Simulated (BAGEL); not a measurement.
# C3H4FO (SMILES C[C](F)C=O): ROHF/def2-SVP (density fitting with qzvpp-jkfit)

What is the vertical doublet–quartet gap of C3H4FO at ROHF/def2-SVP (density fitting with qzvpp-jkfit)? 

The results are computed with BAGEL 1.2.2.

### Step 1. The molecule

C3H4FO has 9 atoms, charge 0, and is taken as a doublet. SMILES: `C[C](F)C=O`. The coordinates come from a GFN2-xTB relaxation. This is one conformer, not always the lowest.

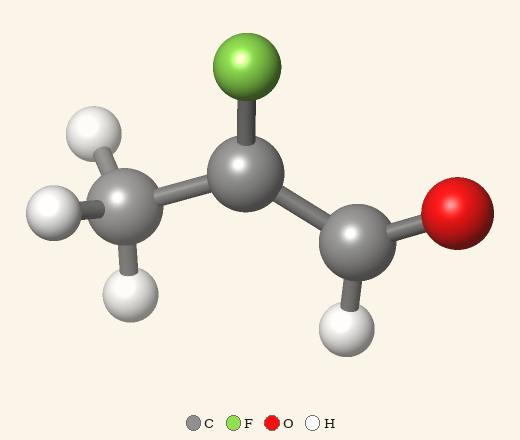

Viewed from a chosen angle; carbon grey, fluorine green, oxygen red, hydrogen white.

### Step 2. The energy at ROHF/def2-SVP (density fitting with qzvpp-jkfit)

The input, job.json:

```json
{ "bagel" : [

{
  "title" : "molecule",
  "basis" : "svp",
  "df_basis" : "qzvpp-jkfit",
  "angstrom" : "true",
  "geometry" : [
    { "atom" : "C", "xyz" : [   -0.193530,   -1.128390,   -0.199610 ] },
    { "atom" : "C", "xyz" : [    0.397200,    0.221530,   -0.207510 ] },
    { "atom" : "F", "xyz" : [    1.511910,    0.346840,   -0.931790 ] },
    { "atom" : "C", "xyz" : [   -0.099310,    1.365500,    0.468740 ] },
    { "atom" : "O", "xyz" : [    0.405000,    2.480150,    0.455640 ] },
    { "atom" : "H", "xyz" : [   -1.098000,   -1.147960,    0.399070 ] },
    { "atom" : "H", "xyz" : [    0.523670,   -1.851290,    0.197080 ] },
    { "atom" : "H", "xyz" : [   -0.421620,   -1.446350,   -1.219780 ] },
    { "atom" : "H", "xyz" : [   -1.025330,    1.159970,    1.038180 ] }
  ]
},
{
  "title" : "rohf",
  "nopen" : 1
},
{
  "title" : "print",
  "file" : "orbitals.molden",
  "orbitals" : "true"
}

]}
```

Started as:

```sh
$ BAGEL_NUM_THREADS=1 BAGEL job.json > job.out
```

The log of the run:

```text
* using 1 threads per process

  ===============================================================
  ===============================================================

  *** Geometry ***

  { "atom" : "C", "xyz" : [     -0.365719,     -2.132348,     -0.377208 ] },
  { "atom" : "C", "xyz" : [      0.750599,      0.418631,     -0.392137 ] },
  { "atom" : "F", "xyz" : [      2.857096,      0.655433,     -1.760828 ] },
  { "atom" : "C", "xyz" : [     -0.187669,      2.580421,      0.885790 ] },
  { "atom" : "O", "xyz" : [      0.765339,      4.686804,      0.861035 ] },
  { "atom" : "H", "xyz" : [     -2.074919,     -2.169330,      0.754133 ] },
  { "atom" : "H", "xyz" : [      0.989593,     -3.498431,      0.372427 ] },
  { "atom" : "H", "xyz" : [     -0.796746,     -2.733205,     -2.305050 ] },
  { "atom" : "H", "xyz" : [     -1.937593,      2.192026,      1.961876 ] },

  Number of auxiliary basis functions:      451

  Since a DF basis is specified, we compute 2- and 3-index integrals:
    o Being stored without compression. Storage requirement is 0.029 GB

  Number of basis functions:       90
  Number of electrons      :       39

    * METHOD: MOLECULE                             0.19

  *** Open-shell HF ***

  === Nuclear Repulsion ===
   166.2608907098

      * DIIS with orbital gradients will be used.

  === ROHF iteration (svp) ===
      0       -289.67650532          0.03739324           0.12
      1       -289.80694152          0.03135019           0.12
      2       -289.85782816          0.02442446           0.12
      3       -289.94621886          0.00185876           0.12
      4       -289.94747664          0.00086197           0.12
      5       -289.94805164          0.00050007           0.12
      6       -289.94837109          0.00027617           0.12
      7       -289.94852755          0.00014742           0.12
      8       -289.94859274          0.00006282           0.12
      9       -289.94864348          0.00002404           0.12
     10       -289.94865157          0.00000934           0.12
     11       -289.94865839          0.00000397           0.12
     12       -289.94865784          0.00000127           0.12
     13       -289.94865834          0.00000069           0.12
     14       -289.94865826          0.00000040           0.12
     15       -289.94865828          0.00000016           0.12
     16       -289.94865837          0.00000008           0.12
     17       -289.94865838          0.00000004           0.12
     18       -289.94865840          0.00000002           0.12
     19       -289.94865841          0.00000001           0.12
    * SCF iteration converged.

    * S^2 (ROHF) is 0.7500

    * Permanent dipole moment:
           (    0.925370,     1.582853,    -0.164432) a.u.

    * METHOD: ROHF                                 2.53

    * METHOD: PRINT                                0.01

  ===============================================================
```

Run time: 2.9 s. Hardware: 1 thread of Arm Neoverse V2, shared host; peak memory 0.12 GiB.

### Step 3. The quartet

The input, calc.json:

```json
{ "bagel" : [

{
  "title" : "molecule",
  "basis" : "svp",
  "df_basis" : "qzvpp-jkfit",
  "angstrom" : true,
  "geometry" : [
    { "atom" : "C", "xyz" : [      -0.193530,      -1.128390,      -0.199610 ] },
    { "atom" : "C", "xyz" : [       0.397200,       0.221530,      -0.207510 ] },
    { "atom" : "F", "xyz" : [       1.511910,       0.346840,      -0.931790 ] },
    { "atom" : "C", "xyz" : [      -0.099310,       1.365500,       0.468740 ] },
    { "atom" : "O", "xyz" : [       0.405000,       2.480150,       0.455640 ] },
    { "atom" : "H", "xyz" : [      -1.098000,      -1.147960,       0.399070 ] },
    { "atom" : "H", "xyz" : [       0.523670,      -1.851290,       0.197080 ] },
    { "atom" : "H", "xyz" : [      -0.421620,      -1.446350,      -1.219780 ] },
    { "atom" : "H", "xyz" : [      -1.025330,       1.159970,       1.038180 ] }
  ]
},

{
  "title" : "rohf",
  "nopen" : 3
},

{
  "title" : "print",
  "file" : "orbitals.molden",
  "orbitals" : true
}

]}
```

Started as:

```sh
$ BAGEL_NUM_THREADS=1 BAGEL calc.json > calc.out
```

The log of the run:

```text
* using 1 threads per process

  ===============================================================
  ===============================================================

  *** Geometry ***

  { "atom" : "C", "xyz" : [     -0.365719,     -2.132348,     -0.377208 ] },
  { "atom" : "C", "xyz" : [      0.750599,      0.418631,     -0.392137 ] },
  { "atom" : "F", "xyz" : [      2.857096,      0.655433,     -1.760828 ] },
  { "atom" : "C", "xyz" : [     -0.187669,      2.580421,      0.885790 ] },
  { "atom" : "O", "xyz" : [      0.765339,      4.686804,      0.861035 ] },
  { "atom" : "H", "xyz" : [     -2.074919,     -2.169330,      0.754133 ] },
  { "atom" : "H", "xyz" : [      0.989593,     -3.498431,      0.372427 ] },
  { "atom" : "H", "xyz" : [     -0.796746,     -2.733205,     -2.305050 ] },
  { "atom" : "H", "xyz" : [     -1.937593,      2.192026,      1.961876 ] },

  Number of auxiliary basis functions:      451

  Since a DF basis is specified, we compute 2- and 3-index integrals:
    o Being stored without compression. Storage requirement is 0.029 GB

  Number of basis functions:       90
  Number of electrons      :       39

    * METHOD: MOLECULE                             0.18

  *** Open-shell HF ***

  === Nuclear Repulsion ===
   166.2608907098

      * DIIS with orbital gradients will be used.

  === ROHF iteration (svp) ===
      0       -289.53595018          0.03114003           0.12
      1       -289.68287819          0.02292735           0.12
      2       -289.73505709          0.01598640           0.12
      3       -289.78031089          0.00331813           0.12
      4       -289.78813179          0.00158716           0.12
      5       -289.79047095          0.00064199           0.12
      6       -289.79105595          0.00018893           0.12
      7       -289.79121263          0.00008865           0.12
      8       -289.79122809          0.00004830           0.12
      9       -289.79123528          0.00001614           0.12
     10       -289.79123835          0.00000690           0.12
     11       -289.79123845          0.00000327           0.12
     12       -289.79123892          0.00000159           0.12
     13       -289.79123912          0.00000104           0.12
     14       -289.79123922          0.00000066           0.12
     15       -289.79123928          0.00000036           0.12
     16       -289.79123932          0.00000017           0.12
     17       -289.79123932          0.00000008           0.12
     18       -289.79123932          0.00000005           0.12
     19       -289.79123931          0.00000004           0.12
     20       -289.79123931          0.00000003           0.12
     21       -289.79123931          0.00000002           0.12
     22       -289.79123931          0.00000002           0.12
     23       -289.79123931          0.00000001           0.12
     24       -289.79123931          0.00000001           0.12
    * SCF iteration converged.

    * S^2 (ROHF) is 3.7500

    * Permanent dipole moment:
           (    0.764055,     0.563376,    -0.355502) a.u.

    * METHOD: ROHF                                 3.13

    * METHOD: PRINT                                0.01

  ===============================================================
```

Run time: 3.6 s. Hardware: 1 thread of Arm Neoverse V2, shared host; peak memory 0.12 GiB.

### Step 4. Summary of results

At ROHF/def2-SVP (density fitting with qzvpp-jkfit):

| quantity | value |
| --- | --- |
| doublet: total energy | -289.94866 Eh |
| doublet: dipole moment | 4.68 D |
| doublet: ⟨S²⟩ | 0.750 |
| quartet: total energy | -289.79124 Eh |
| quartet: dipole moment | 2.58 D |
| quartet: ⟨S²⟩ | 3.750 |
| vertical energy of the quartet above the doublet | 4.284 eV |

What this shows: At this shape the quartet lies 4.28 eV (413 kJ/mol) above the doublet.
